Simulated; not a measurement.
CH₅Al: molecular dynamics (part 1 of 4)

The run: molecular dynamics of CH₅Al. Method and program: RKS PBE-D4/def2-SVP.

It belongs to a series of runs on one base structure; here: dynamics from the start. Figures and captions count atoms from 1; the log counts them from 0 in places.

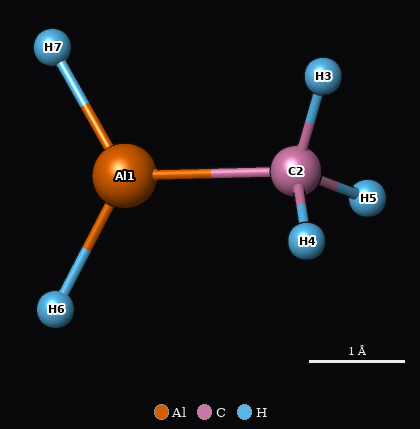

The structure as given in the input (ball-and-stick view, seen at a tilt; atoms are numbered from 1 in the order of the input). Sticks mark near contacts. Bond lengths as drawn: Al–C 1.97 Å, Al–H 1.61 Å and C–H 1.11 Å.

Summary:

| quantity | value |
| --- | --- |
| outcome | finished |
| mean temperature over the second half | 988 K |
| trajectory | 150 steps, 75 fs |
| ensemble | nvt_nose_hoover |
| temperature in the input | 1000.0 K |
| time step | 0.5 fs |
| potential energy (last step) | −7705.7703 eV |
| mean-field energy (last step) | −7705.6927 eV |
| largest force (length of the vector) (last step) | 4.994 eV/Å |
| hardware | 1 thread of Arm Neoverse V2, 24 GiB of memory available, shared host |
| wall time | 2.4 min |
| peak memory | 0.093 GiB |

So short a trajectory is not equilibrated.

The input:
```yaml
crystal:
  periodic: [false, false, false]
  atoms:
    - { symbol: Al, position_ang: [-0.007094, -0.007302, -0.003669] }
    - { symbol: C, position_ang: [-0.009893, -0.016812, 1.961977] }
    - { symbol: H, position_ang: [-0.989159, -0.300949, 2.398479] }
    - { symbol: H, position_ang: [0.767673, -0.693991, 2.375015] }
    - { symbol: H, position_ang: [0.235121, 0.999643, 2.344486] }
    - { symbol: H, position_ang: [1.382803, 0.009639, -0.807832] }
    - { symbol: H, position_ang: [-1.379452, 0.009772, -0.836957] }
basis:
  gaussian: { orbitals: def2-SVP }
hamiltonian:
  xc: pbe
  dispersion: d4
md:
  timestep: 0.5
  n_steps: 150
  ensemble: nvt_nose_hoover
  temperature: 1000.0
  initial_velocities: maxwell_boltzmann
  seed: 260511
  nose_hoover: { tau: 20.0, chain_length: 5 }
```

Launch command:
```bash
dft run input.yaml --threads 1 --pin off --max-ram 2048MiB --backend cpu --events-out ev --progress --plain --runs-dir out
```

Log:
```
Engine: dft, aarch64-unknown-linux-gnu
Functional definition: PBE
  parameter kappa = 0.804
  parameter beta = 0.06672455060314922
  exchange = pbe_x(kappa = kappa, mu = beta*pi^2/3)
  correlation = pbe_c(beta = beta)
641 factors; their error is unknown
mean field evaluation 1: about -7698.6813 eV, gradient 5.5e1 eV
mean field evaluation 2: about -7686.0128 eV, gradient 7.8e1 eV
mean field evaluation 4: about -7706.4401 eV, gradient 1.9e0 eV
mean field evaluation 8: about -7706.4312 eV, gradient 2.7e-2 eV
mean field -7706.43124414 eV, -283.2061246155 hartree, gradient 4.6e-5 eV, S^2 0.000000; 0 other end points of the search recorded, 0 dependent functions left out
the calculation of the forces begins
reference -7706.43127999 eV, -283.2061259329 hartree; 12, 12 occupied and 45, 45 virtual orbitals, 641 factors
md step     0: t =     0.00 fs  T =  1000.0 K  F+E_penalty+E_count = -7706.50925480 eV  E_kin = 0.646300 eV  conserved = -7705.86295481 eV  (22 SCF iters)
these checks for a lower state are left out or cut short: starts, cluster_reference, orbital_swaps, neighbouring_geometries, increment
641 factors; their error is unknown
mean field evaluation 16: about -7706.4375 eV, gradient 4.7e-3 eV
mean field -7706.41003368 eV, -283.2053451455 hartree, gradient 1.3e-5 eV, S^2 0.000000; 0 other end points of the search recorded, 0 dependent functions left out
the calculation of the forces begins
reference -7706.41006951 eV, -283.2053464620 hartree; 12, 12 occupied and 45, 45 virtual orbitals, 641 factors
md step     1: t =     0.50 fs  T =   967.4 K  F+E_penalty+E_count = -7706.48794826 eV  E_kin = 0.625217 eV  conserved = -7705.86273490 eV  (25 SCF iters, 3 dispersion substeps)
[... from here on the SCF iterations and repeated set-up lines of each step are left out, up to the last step ...]
md step     2: t =     1.00 fs  T =   877.6 K  F+E_penalty+E_count = -7706.42893748 eV  E_kin = 0.567185 eV  conserved = -7705.86178776 eV  (25 SCF iters, 3 dispersion substeps)
md step     3: t =     1.50 fs  T =   754.3 K  F+E_penalty+E_count = -7706.34767961 eV  E_kin = 0.487478 eV  conserved = -7705.86034700 eV  (25 SCF iters, 3 dispersion substeps)
md step     4: t =     2.00 fs  T =   631.8 K  F+E_penalty+E_count = -7706.26691859 eV  E_kin = 0.408327 eV  conserved = -7705.85896682 eV  (25 SCF iters, 3 dispersion substeps)
md step     5: t =     2.50 fs  T =   542.4 K  F+E_penalty+E_count = -7706.20808510 eV  E_kin = 0.350546 eV  conserved = -7705.85828174 eV  (25 SCF iters, 3 dispersion substeps)
md step     6: t =     3.00 fs  T =   502.2 K  F+E_penalty+E_count = -7706.18184860 eV  E_kin = 0.324562 eV  conserved = -7705.85854923 eV  (25 SCF iters, 3 dispersion substeps)
md step     7: t =     3.50 fs  T =   505.7 K  F+E_penalty+E_count = -7706.18429205 eV  E_kin = 0.326808 eV  conserved = -7705.85945252 eV  (25 SCF iters, 3 dispersion substeps)
md step     8: t =     4.00 fs  T =   532.1 K  F+E_penalty+E_count = -7706.20141123 eV  E_kin = 0.343904 eV  conserved = -7705.86041377 eV  (25 SCF iters, 3 dispersion substeps)
md step     9: t =     4.50 fs  T =   558.1 K  F+E_penalty+E_count = -7706.21764037 eV  E_kin = 0.360706 eV  conserved = -7705.86103799 eV  (25 SCF iters, 3 dispersion substeps)
md step    10: t =     5.00 fs  T =   566.9 K  F+E_penalty+E_count = -7706.22207660 eV  E_kin = 0.366367 eV  conserved = -7705.86125763 eV  (25 SCF iters, 3 dispersion substeps)
md step    11: t =     5.50 fs  T =   550.9 K  F+E_penalty+E_count = -7706.21003238 eV  E_kin = 0.356033 eV  conserved = -7705.86118735 eV  (25 SCF iters, 3 dispersion substeps)
md step    12: t =     6.00 fs  T =   510.2 K  F+E_penalty+E_count = -7706.18172435 eV  E_kin = 0.329738 eV  conserved = -7705.86093453 eV  (25 SCF iters, 3 dispersion substeps)
md step    13: t =     6.50 fs  T =   450.3 K  F+E_penalty+E_count = -7706.14078359 eV  E_kin = 0.291005 eV  conserved = -7705.86052181 eV  (25 SCF iters, 3 dispersion substeps)
md step    14: t =     7.00 fs  T =   381.2 K  F+E_penalty+E_count = -7706.09379298 eV  E_kin = 0.246355 eV  conserved = -7705.85993295 eV  (25 SCF iters, 3 dispersion substeps)
md step    15: t =     7.50 fs  T =   317.5 K  F+E_penalty+E_count = -7706.05024403 eV  E_kin = 0.205171 eV  conserved = -7705.85922645 eV  (26 SCF iters, 3 dispersion substeps)
md step    16: t =     8.00 fs  T =   276.2 K  F+E_penalty+E_count = -7706.02134730 eV  E_kin = 0.178476 eV  conserved = -7705.85861081 eV  (26 SCF iters, 3 dispersion substeps)
md step    17: t =     8.50 fs  T =   271.9 K  F+E_penalty+E_count = -7706.01670753 eV  E_kin = 0.175708 eV  conserved = -7705.85837944 eV  (24 SCF iters, 3 dispersion substeps)
md step    18: t =     9.00 fs  T =   310.2 K  F+E_penalty+E_count = -7706.03989510 eV  E_kin = 0.200497 eV  conserved = -7705.85871200 eV  (25 SCF iters, 3 dispersion substeps)
md step    19: t =     9.50 fs  T =   383.8 K  F+E_penalty+E_count = -7706.08575915 eV  E_kin = 0.248074 eV  conserved = -7705.85952222 eV  (25 SCF iters, 3 dispersion substeps)
md step    20: t =    10.00 fs  T =   474.0 K  F+E_penalty+E_count = -7706.14163958 eV  E_kin = 0.306326 eV  conserved = -7705.86051645 eV  (25 SCF iters, 3 dispersion substeps)
md step    21: t =    10.50 fs  T =   556.8 K  F+E_penalty+E_count = -7706.19171288 eV  E_kin = 0.359830 eV  conserved = -7705.86139111 eV  (25 SCF iters, 3 dispersion substeps)
md step    22: t =    11.00 fs  T =   610.3 K  F+E_penalty+E_count = -7706.22171845 eV  E_kin = 0.394406 eV  conserved = -7705.86195686 eV  (24 SCF iters, 3 dispersion substeps)
md step    23: t =    11.50 fs  T =   619.5 K  F+E_penalty+E_count = -7706.22219323 eV  E_kin = 0.400398 eV  conserved = -7705.86210753 eV  (24 SCF iters, 3 dispersion substeps)
md step    24: t =    12.00 fs  T =   579.9 K  F+E_penalty+E_count = -7706.19044333 eV  E_kin = 0.374787 eV  conserved = -7705.86174397 eV  (24 SCF iters, 3 dispersion substeps)
md step    25: t =    12.50 fs  T =   499.6 K  F+E_penalty+E_count = -7706.13214310 eV  E_kin = 0.322861 eV  conserved = -7705.86080761 eV  (24 SCF iters, 3 dispersion substeps)
md step    26: t =    13.00 fs  T =   400.4 K  F+E_penalty+E_count = -7706.06195581 eV  E_kin = 0.258786 eV  conserved = -7705.85945981 eV  (25 SCF iters, 3 dispersion substeps)
md step    27: t =    13.50 fs  T =   313.8 K  F+E_penalty+E_count = -7706.00071289 eV  E_kin = 0.202791 eV  conserved = -7705.85820498 eV  (25 SCF iters, 3 dispersion substeps)
md step    28: t =    14.00 fs  T =   268.8 K  F+E_penalty+E_count = -7705.96766915 eV  E_kin = 0.173729 eV  conserved = -7705.85767616 eV  (25 SCF iters, 3 dispersion substeps)
md step    29: t =    14.50 fs  T =   278.7 K  F+E_penalty+E_count = -7705.97110301 eV  E_kin = 0.180142 eV  conserved = -7705.85813734 eV  (25 SCF iters, 3 dispersion substeps)
md step    30: t =    15.00 fs  T =   334.6 K  F+E_penalty+E_count = -7706.00424165 eV  E_kin = 0.216247 eV  conserved = -7705.85924083 eV  (25 SCF iters, 3 dispersion substeps)
md step    31: t =    15.50 fs  T =   411.6 K  F+E_penalty+E_count = -7706.04996107 eV  E_kin = 0.266048 eV  conserved = -7705.86035299 eV  (25 SCF iters, 3 dispersion substeps)
md step    32: t =    16.00 fs  T =   482.5 K  F+E_penalty+E_count = -7706.08997299 eV  E_kin = 0.311850 eV  conserved = -7705.86104411 eV  (25 SCF iters, 3 dispersion substeps)
md step    33: t =    16.50 fs  T =   527.4 K  F+E_penalty+E_count = -7706.11162276 eV  E_kin = 0.340877 eV  conserved = -7705.86124485 eV  (25 SCF iters, 3 dispersion substeps)
md step    34: t =    17.00 fs  T =   537.4 K  F+E_penalty+E_count = -7706.10966803 eV  E_kin = 0.347326 eV  conserved = -7705.86107645 eV  (25 SCF iters, 3 dispersion substeps)
md step    35: t =    17.50 fs  T =   512.9 K  F+E_penalty+E_count = -7706.08503931 eV  E_kin = 0.331478 eV  conserved = -7705.86064533 eV  (25 SCF iters, 3 dispersion substeps)
md step    36: t =    18.00 fs  T =   461.9 K  F+E_penalty+E_count = -7706.04345448 eV  E_kin = 0.298523 eV  conserved = -7705.85997337 eV  (25 SCF iters, 3 dispersion substeps)
md step    37: t =    18.50 fs  T =   399.5 K  F+E_penalty+E_count = -7705.99497780 eV  E_kin = 0.258166 eV  conserved = -7705.85907508 eV  (24 SCF iters, 3 dispersion substeps)
md step    38: t =    19.00 fs  T =   346.8 K  F+E_penalty+E_count = -7705.95351129 eV  E_kin = 0.224109 eV  conserved = -7705.85809223 eV  (25 SCF iters, 3 dispersion substeps)
md step    39: t =    19.50 fs  T =   327.5 K  F+E_penalty+E_count = -7705.93436079 eV  E_kin = 0.211667 eV  conserved = -7705.85734518 eV  (25 SCF iters, 3 dispersion substeps)
md step    40: t =    20.00 fs  T =   360.4 K  F+E_penalty+E_count = -7705.94923277 eV  E_kin = 0.232921 eV  conserved = -7705.85719204 eV  (25 SCF iters, 3 dispersion substeps)
md step    41: t =    20.50 fs  T =   450.8 K  F+E_penalty+E_count = -7706.00073958 eV  E_kin = 0.291333 eV  conserved = -7705.85777247 eV  (25 SCF iters, 3 dispersion substeps)
md step    42: t =    21.00 fs  T =   586.8 K  F+E_penalty+E_count = -7706.08007626 eV  E_kin = 0.379242 eV  conserved = -7705.85889060 eV  (25 SCF iters, 3 dispersion substeps)
md step    43: t =    21.50 fs  T =   742.7 K  F+E_penalty+E_count = -7706.16964628 eV  E_kin = 0.480000 eV  conserved = -7705.86015947 eV  (25 SCF iters, 3 dispersion substeps)
md step    44: t =    22.00 fs  T =   887.0 K  F+E_penalty+E_count = -7706.24881230 eV  E_kin = 0.573283 eV  conserved = -7705.86121795 eV  (25 SCF iters, 3 dispersion substeps)
md step    45: t =    22.50 fs  T =   991.5 K  F+E_penalty+E_count = -7706.29971729 eV  E_kin = 0.640836 eV  conserved = -7705.86179914 eV  (25 SCF iters, 3 dispersion substeps)
md step    46: t =    23.00 fs  T =  1038.8 K  F+E_penalty+E_count = -7706.31193921 eV  E_kin = 0.671388 eV  conserved = -7705.86167314 eV  (25 SCF iters, 3 dispersion substeps)
md step    47: t =    23.50 fs  T =  1028.7 K  F+E_penalty+E_count = -7706.28637503 eV  E_kin = 0.664836 eV  conserved = -7705.86068407 eV  (25 SCF iters, 3 dispersion substeps)
md step    48: t =    24.00 fs  T =   981.9 K  F+E_penalty+E_count = -7706.23749138 eV  E_kin = 0.634626 eV  conserved = -7705.85900371 eV  (24 SCF iters, 3 dispersion substeps)
md step    49: t =    24.50 fs  T =   935.8 K  F+E_penalty+E_count = -7706.19031175 eV  E_kin = 0.604783 eV  conserved = -7705.85735745 eV  (24 SCF iters, 3 dispersion substeps)
md step    50: t =    25.00 fs  T =   927.2 K  F+E_penalty+E_count = -7706.16936614 eV  E_kin = 0.599217 eV  conserved = -7705.85671428 eV  (25 SCF iters, 3 dispersion substeps)
md step    51: t =    25.50 fs  T =   971.7 K  F+E_penalty+E_count = -7706.18441489 eV  E_kin = 0.628004 eV  conserved = -7705.85745918 eV  (25 SCF iters, 3 dispersion substeps)
md step    52: t =    26.00 fs  T =  1054.2 K  F+E_penalty+E_count = -7706.22448888 eV  E_kin = 0.681357 eV  conserved = -7705.85900299 eV  (25 SCF iters, 3 dispersion substeps)
md step    53: t =    26.50 fs  T =  1139.6 K  F+E_penalty+E_count = -7706.26577450 eV  E_kin = 0.736552 eV  conserved = -7705.86038375 eV  (25 SCF iters, 3 dispersion substeps)
md step    54: t =    27.00 fs  T =  1192.9 K  F+E_penalty+E_count = -7706.28549588 eV  E_kin = 0.770965 eV  conserved = -7705.86106069 eV  (25 SCF iters, 3 dispersion substeps)
md step    55: t =    27.50 fs  T =  1192.8 K  F+E_penalty+E_count = -7706.27066302 eV  E_kin = 0.770904 eV  conserved = -7705.86105779 eV  (25 SCF iters, 3 dispersion substeps)
md step    56: t =    28.00 fs  T =  1134.2 K  F+E_penalty+E_count = -7706.21884302 eV  E_kin = 0.733012 eV  conserved = -7705.86061983 eV  (25 SCF iters, 3 dispersion substeps)
md step    57: t =    28.50 fs  T =  1024.1 K  F+E_penalty+E_count = -7706.13523860 eV  E_kin = 0.661858 eV  conserved = -7705.85989829 eV  (24 SCF iters, 3 dispersion substeps)
md step    58: t =    29.00 fs  T =   878.7 K  F+E_penalty+E_count = -7706.03053632 eV  E_kin = 0.567901 eV  conserved = -7705.85889780 eV  (25 SCF iters, 3 dispersion substeps)
md step    59: t =    29.50 fs  T =   722.4 K  F+E_penalty+E_count = -7705.92048280 eV  E_kin = 0.466908 eV  conserved = -7705.85763783 eV  (26 SCF iters, 3 dispersion substeps)
md step    60: t =    30.00 fs  T =   586.2 K  F+E_penalty+E_count = -7705.82501829 eV  E_kin = 0.378854 eV  conserved = -7705.85635851 eV  (26 SCF iters, 3 dispersion substeps)
md step    61: t =    30.50 fs  T =   501.0 K  F+E_penalty+E_count = -7705.76419315 eV  E_kin = 0.323806 eV  conserved = -7705.85553416 eV  (26 SCF iters, 3 dispersion substeps)
md step    62: t =    31.00 fs  T =   487.2 K  F+E_penalty+E_count = -7705.75089254 eV  E_kin = 0.314867 eV  conserved = -7705.85557744 eV  (26 SCF iters, 3 dispersion substeps)
md step    63: t =    31.50 fs  T =   545.0 K  F+E_penalty+E_count = -7705.78467986 eV  E_kin = 0.352256 eV  conserved = -7705.85648254 eV  (26 SCF iters, 3 dispersion substeps)
md step    64: t =    32.00 fs  T =   654.6 K  F+E_penalty+E_count = -7705.85173630 eV  E_kin = 0.423067 eV  conserved = -7705.85783403 eV  (25 SCF iters, 3 dispersion substeps)
md step    65: t =    32.50 fs  T =   784.1 K  F+E_penalty+E_count = -7705.93085533 eV  E_kin = 0.506763 eV  conserved = -7705.85917106 eV  (25 SCF iters, 3 dispersion substeps)
md step    66: t =    33.00 fs  T =   900.4 K  F+E_penalty+E_count = -7706.00050533 eV  E_kin = 0.581929 eV  conserved = -7705.86026735 eV  (25 SCF iters, 3 dispersion substeps)
md step    67: t =    33.50 fs  T =   975.5 K  F+E_penalty+E_count = -7706.04290507 eV  E_kin = 0.630493 eV  conserved = -7705.86106023 eV  (25 SCF iters, 3 dispersion substeps)
md step    68: t =    34.00 fs  T =   990.1 K  F+E_penalty+E_count = -7706.04581083 eV  E_kin = 0.639913 eV  conserved = -7705.86138640 eV  (25 SCF iters, 3 dispersion substeps)
md step    69: t =    34.50 fs  T =   938.3 K  F+E_penalty+E_count = -7706.00548292 eV  E_kin = 0.606400 eV  conserved = -7705.86086377 eV  (25 SCF iters, 3 dispersion substeps)
md step    70: t =    35.00 fs  T =   835.8 K  F+E_penalty+E_count = -7705.93213846 eV  E_kin = 0.540181 eV  conserved = -7705.85920548 eV  (25 SCF iters, 3 dispersion substeps)
md step    71: t =    35.50 fs  T =   724.2 K  F+E_penalty+E_count = -7705.85307023 eV  E_kin = 0.468045 eV  conserved = -7705.85687776 eV  (25 SCF iters, 3 dispersion substeps)
md step    72: t =    36.00 fs  T =   657.6 K  F+E_penalty+E_count = -7705.80445526 eV  E_kin = 0.424998 eV  conserved = -7705.85528232 eV  (25 SCF iters, 3 dispersion substeps)
md step    73: t =    36.50 fs  T =   672.1 K  F+E_penalty+E_count = -7705.81044993 eV  E_kin = 0.434387 eV  conserved = -7705.85565299 eV  (25 SCF iters, 3 dispersion substeps)
md step    74: t =    37.00 fs  T =   760.3 K  F+E_penalty+E_count = -7705.86549298 eV  E_kin = 0.491390 eV  conserved = -7705.85769125 eV  (25 SCF iters, 3 dispersion substeps)
md step    75: t =    37.50 fs  T =   876.4 K  F+E_penalty+E_count = -7705.93827881 eV  E_kin = 0.566428 eV  conserved = -7705.85990143 eV  (25 SCF iters, 3 dispersion substeps)
md step    76: t =    38.00 fs  T =   966.9 K  F+E_penalty+E_count = -7705.99312201 eV  E_kin = 0.624896 eV  conserved = -7705.86112297 eV  (24 SCF iters, 3 dispersion substeps)
md step    77: t =    38.50 fs  T =   997.1 K  F+E_penalty+E_count = -7706.00784512 eV  E_kin = 0.644453 eV  conserved = -7705.86121955 eV  (25 SCF iters, 3 dispersion substeps)
md step    78: t =    39.00 fs  T =   958.3 K  F+E_penalty+E_count = -7705.97745303 eV  E_kin = 0.619341 eV  conserved = -7705.86061719 eV  (25 SCF iters, 3 dispersion substeps)
md step    79: t =    39.50 fs  T =   860.2 K  F+E_penalty+E_count = -7705.90892128 eV  E_kin = 0.555920 eV  conserved = -7705.85968858 eV  (25 SCF iters, 3 dispersion substeps)
md step    80: t =    40.00 fs  T =   723.4 K  F+E_penalty+E_count = -7705.81579706 eV  E_kin = 0.467511 eV  conserved = -7705.85854430 eV  (25 SCF iters, 3 dispersion substeps)
md step    81: t =    40.50 fs  T =   575.7 K  F+E_penalty+E_count = -7705.71604449 eV  E_kin = 0.372063 eV  conserved = -7705.85718770 eV  (25 SCF iters, 3 dispersion substeps)
md step    82: t =    41.00 fs  T =   450.4 K  F+E_penalty+E_count = -7705.63124509 eV  E_kin = 0.291071 eV  conserved = -7705.85578662 eV  (25 SCF iters, 3 dispersion substeps)
md step    83: t =    41.50 fs  T =   381.1 K  F+E_penalty+E_count = -7705.58344471 eV  E_kin = 0.246329 eV  conserved = -7705.85478549 eV  (25 SCF iters, 3 dispersion substeps)
md step    84: t =    42.00 fs  T =   391.9 K  F+E_penalty+E_count = -7705.58825027 eV  E_kin = 0.253286 eV  conserved = -7705.85466995 eV  (25 SCF iters, 3 dispersion substeps)
md step    85: t =    42.50 fs  T =   486.1 K  F+E_penalty+E_count = -7705.64759937 eV  E_kin = 0.314190 eV  conserved = -7705.85556413 eV  (25 SCF iters, 3 dispersion substeps)
```
